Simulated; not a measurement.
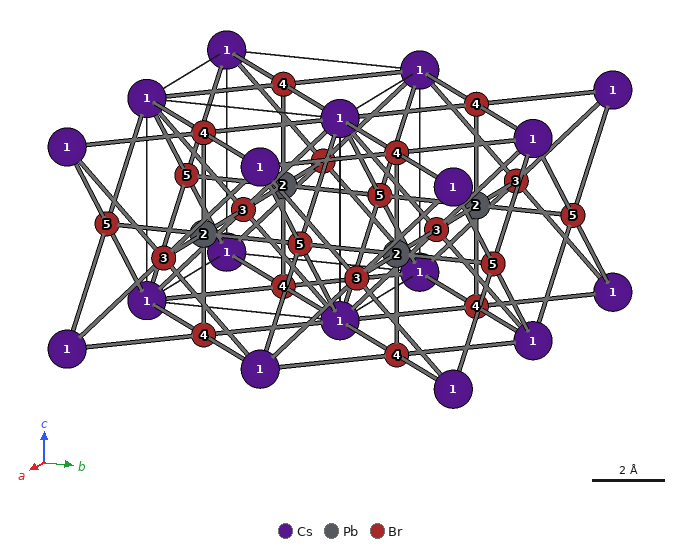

Fig. 1: The structure (ball-and-stick view of the cell of the calculation, repeated 2 × 2 × 1, seen slightly off an axis; atoms are numbered from 1 in the order of the input).

**Run report: CsPbBr3, single-point calculation**

The run: single-point calculation of CsPbBr3 (Pm-3m, 5 atoms in the cell). Method and program: DFT r2SCAN, scalar-relativistic, plane waves, PAW, no spin polarisation.

Figures and captions count atoms from 1; the log counts them from 0 in places.

The input:
```yaml
crystal:
  lattice:
    - [5.869999971, 0.0, 0.0]
    - [0.0, 5.869999971, 0.0]
    - [0.0, 0.0, 5.869999971]
  atoms:
    - { symbol: Cs, position: [0.0, 0.0, 0.0] }
    - { symbol: Pb, position: [0.5, 0.5, 0.5] }
    - { symbol: Br, position: [0.0, 0.5, 0.5] }
    - { symbol: Br, position: [0.5, 0.5, 0.0] }
    - { symbol: Br, position: [0.5, 0.0, 0.5] }
basis:
  ecutwfc: 500
  ecutrho_ratio: 4
kpoints:
  mp_grid: { grid: [6, 6, 6] }
hamiltonian:
  xc: r2scan
scf:
  occupations: { method: gaussian, width: 0.05 }
output:
  forces: true
  stress: true
  eigenvalues: true
```

Command:
```bash
dft run input.yaml --threads 8 --pin off --max-ram 15360MiB --backend cpu --events-out ev --progress --plain --runs-dir out
```

Output:
```
Engine: dft, x86_64-unknown-linux-gnu
Pseudopotentials: kind: paw
Pseudopotential: Cs, paw, valence charge 9, recommended cutoff 500 eV (meta_gga), Cs.paw
Pseudopotential: Pb, paw, valence charge 14, recommended cutoff 500 eV (meta_gga), Pb.paw
Pseudopotential: Br, paw, valence charge 7, recommended cutoff 500 eV (meta_gga), Br.paw
Functional definition: r2SCAN
  parameter k0 = 0.174
  parameter k1 = 0.065
  parameter a1 = 4.9479
  exchange = r2scan_x(k0 = k0, k1 = k1, a1 = a1)
  correlation = r2scan_c
Crystal: 5 atoms, lattice volume = 202.262 Å³
Basis set: ecut = 500 eV, 5137 PW (Γ), exchange–correlation on 180×180×180 points (64 copies of the dense FFT grid, shifted against one another)
Bands: 27, of which v1, the nominal top of the filled ones, is band 22 counted from 1 (21 counted from 0)
Symmetry: 48 space group operations
Space group: Pm-3m (ITA 221), of the structure as read, at distance tolerance 5.9e-5 Å
k-points: 20 of 216
Non-local potential: Cs, projectors of the file, l = 0: 3, l = 1: 2, l = 2: 2, l = 3: 2
Non-local potential: Pb, projectors of the file, l = 0: 2, l = 1: 2, l = 2: 2, l = 3: 2
Non-local potential: Br, projectors of the file, l = 0: 2, l = 1: 2, l = 2: 2
PAW form: soft (Blöchl's): semilocal exchange-correlation on the pseudo side does not see the compensation charge
PAW frozen core: Cs, regenerated for the run's functional (the file was generated under x = pbe(κ = 0.804, μ = 0.2195149727645171), c = pbe(β = 0.06672455060314922))
PAW frozen core: Pb, regenerated for the run's functional (the file was generated under x = pbe(κ = 0.804, μ = 0.2195149727645171), c = pbe(β = 0.06672455060314922))
PAW frozen core: Br, regenerated for the run's functional (the file was generated under x = pbe(κ = 0.804, μ = 0.2195149727645171), c = pbe(β = 0.06672455060314922))
PAW one-centre angular grid: Cs, 302 points (default); XC on 160 Gauss nodes
PAW one-centre angular grid: Pb, 590 points (default); XC on 160 Gauss nodes
PAW one-centre angular grid: Br, 302 points (default); XC on 160 Gauss nodes
Initial density: superposition of atomic densities (neutral atoms: chi_scale 0, normalization atom), corrected by the library's trained network
Initial wavefunctions: pseudopotential atomic-orbital guess
Functional: x = r2scan, c = r2scan; τ floored in thin density (d = 2e-4 eV/Å³)
SCF iter   1: F=—  HF=-25992.725874 eV  |F-HF|=—  |Δ(HF+E_count)|=         —  Δρ=3.45e-3  dr2=2.63e-2  dr2_τ=8.40e-3  ethr=1.77e-3  ⟨swp⟩=8.0  Hψ=2941  notcnv=0
preconditioner: auto → Resta (q_TF=auto, 2.116 Å⁻¹)  ε∞=3.2  [insulator: Δε(μ)=1.895 eV  Ē_g=9.029 eV  σ=0.050 eV  W_gap=1.00  n_scr=26 (ndim 8)  ℏωp=13.3 eV  f_vac=0.050  D(μ)=0.00/eV (n_scr^D=0)  ε∞_Penn≈3.2]
SCF iter   2: F=—  HF=-25992.742540 eV  |F-HF|=—  |Δ(HF+E_count)|=   1.67e-2  Δρ=1.50e-3  dr2=6.29e-3  dr2_τ=1.94e-4  ethr=5.99e-5  ⟨swp⟩=2.2  Hψ=1225  notcnv=0  defer=20
SCF iter   3: F=—  HF=-25992.741469 eV  |F-HF|=—  |Δ(HF+E_count)|=   1.07e-3  Δρ=3.08e-4  dr2=1.81e-4  dr2_τ=2.49e-5  ethr=1.43e-5  ⟨swp⟩=2.5  Hψ=961  notcnv=0  defer=20
SCF iter   4: F=—  HF=-25992.741523 eV  |F-HF|=—  |Δ(HF+E_count)|=   5.36e-5  Δρ=8.88e-5  dr2=1.76e-5  dr2_τ=8.84e-7  ethr=4.12e-7  ⟨swp⟩=2.0  Hψ=879  notcnv=0  defer=20
SCF iter   5: F=—  HF=-25992.741493 eV  |F-HF|=—  |Δ(HF+E_count)|=   3.05e-5  Δρ=1.77e-5  dr2=6.19e-7  dr2_τ=2.90e-8  ethr=4.00e-8  ⟨swp⟩=2.0  Hψ=796  notcnv=0  defer=20
SCF iter   6: F=-25992.741493 eV  HF=-25992.741493 eV  |F-HF|=1.76e-8  |Δ(HF+E_count)|=   7.04e-7  Δρ=3.12e-6  dr2=1.87e-8  dr2_τ=1.76e-9  ethr=2.27e-10  ⟨swp⟩=11.6  Hψ=3224  notcnv=0
SCF 1 converged in 6 iterations: F = -25992.741493 eV  dr2 = 1.87e-8
  greatest PAW one-centre occupation: 0.981 electrons in one spin orbital (limit 2), on the Pb atom at site 1 (counted from 0), in its partial waves of l = 2
SCF converged after 6 iterations
Free energy (F): -25992.741493 eV
Harris-Foulkes:  -25992.741493 eV  (|F-HF|=1.76e-8)
Internal energy: -25992.741493 eV  (E = F + TS)
E sigma→0 (E₀):  -25992.741493 eV
Fermi energy:    4.565176 eV
--- Per-component energies (eV) ---
  E_band       = -266.073488
  E_kinetic    = 831.437697
  E_local      = -2661.152619  (includes V_loc(G=0)·N_el)
  E_nonlocal   = 590.023162
  E_hartree    = 978.528703
  E_xc         = -1125.116589
  E_vxc        = -629.166537  (∫ρ·V_xc dr)
  E_paw        = -22334.256982  (= ΣΔE_a)
  E_vpaw       = -389.299583  (= ΣTr[D̂ρ^β])
  E_aug_tail   = 0.000018  (compensation charges beyond the density's cutoff)
  E_vtau       = 35.027868  (kinetic-family band-sum trace: ∫τ·v_τ [+ j·A + Jᵃ·Aᵃ] dr)
  E_ewald      = -2272.745683
  E_core_change = 0.540800  (= ΣΔE_core)
  E_smearing   = -0.000000  (= −TS)
  E_closure    = 0.000000  (closes the sum)
  Σ components = -25992.741493   (vs F -25992.741493, Δ=0.00e0)
--- Forces (eV/Å), atoms counted from 1 ---
  atom   1  Cs    -0.00000000     0.00000000    -0.00000000
  atom   2  Pb     0.00000000     0.00000000     0.00000000
  atom   3  Br     0.00000000     0.00000000    -0.00000000
  atom   4  Br     0.00000000     0.00000000     0.00000000
  atom   5  Br     0.00000000    -0.00000000    -0.00000000
  max |Σ_I F_I| component: 1.46e-28 eV/Å
--- Stress (GPa, compression-positive) ---
        0.787795       0.000000       0.000000
        0.000000       0.787795      -0.000000
       -0.000000      -0.000000       0.787795
  P = ⅓ Tr σ = 0.7878 GPa (7.878 kbar)
--- Band table (eV; the first three rows and the last of 20) ---
  k-point 0: bands = ["-18.5247", "-13.9181", "-13.9181", "-13.7479", "-13.7479", "-13.7479", "-11.8279", "-11.0723", "-11.0723", "-4.9645", "-4.9645", "-4.9645", "-3.4043", "-0.9190", "-0.9190", "-0.9190", "1.2516", "1.2516", "1.2516", "1.3739", "1.3739", "1.3739", "7.0793", "8.0428", "8.0428", "8.8799", "8.8799"]
  k-point 1: bands = ["-18.5244", "-13.9181", "-13.9009", "-13.7482", "-13.7482", "-13.7479", "-11.7962", "-11.1356", "-11.0718", "-4.9612", "-4.9612", "-4.9609", "-3.6925", "-0.8957", "-0.8957", "-0.3810", "1.2190", "1.2208", "1.2208", "1.3425", "1.3425", "1.3714", "7.3544", "8.2196", "8.2593", "8.9753", "9.0412"]
  k-point 2: bands = ["-18.5238", "-13.9180", "-13.8658", "-13.7487", "-13.7487", "-13.7479", "-11.7018", "-11.2943", "-11.0708", "-4.9548", "-4.9548", "-4.9540", "-4.0914", "-0.8466", "-0.8466", "0.4321", "1.1491", "1.1491", "1.1561", "1.2888", "1.2888", "1.6230", "7.4423", "8.0760", "8.6858", "8.7694", "9.2382"]
  k-point 19: bands = ["-18.5217", "-13.8050", "-13.8050", "-13.7501", "-13.7501", "-13.7501", "-11.4238", "-11.4238", "-11.4238", "-5.5851", "-4.9991", "-4.9991", "-4.9991", "0.5344", "0.5344", "0.5344", "1.1521", "1.1521", "1.7506", "1.7506", "1.7506", "3.6211", "5.5107", "5.5107", "5.5107", "8.6457", "9.2404"]
```

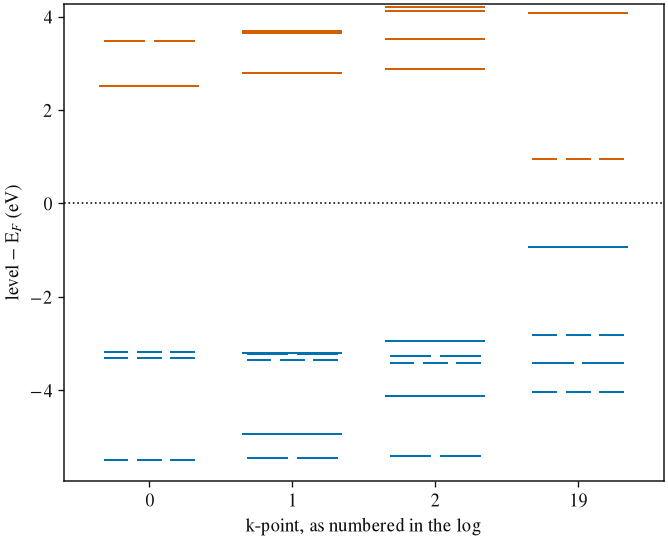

Fig. 2: Kohn–Sham levels near the Fermi level (dotted) at the few k-points that the log prints; levels within 0.02 eV of each other stand side by side. Among these points the highest filled and lowest empty levels are 1.89 eV apart, which is the gap on the mesh.

Key numbers:

| quantity | value |
| --- | --- |
| outcome | converged |
| space group (tolerance 0.01 Å) | Pm-3m (221) |
| electrons treated | 44 |
| free energy | −25992.7415 eV |
| Fermi energy | 4.565 eV |
| gap on the k-point mesh | 1.89 eV |
| pressure | 0.79 GPa |
| largest force (length of the vector) | under 0.001 eV/Å |
| hardware | 8 threads of Intel Xeon @ 2.70GHz, 189 GiB of memory available, shared host |
| wall time | 3.1 s (CPU time 18 s) |
| peak memory | 1.2 GiB |

Notes:

Spin–orbit coupling is left out, which matters for Pb.
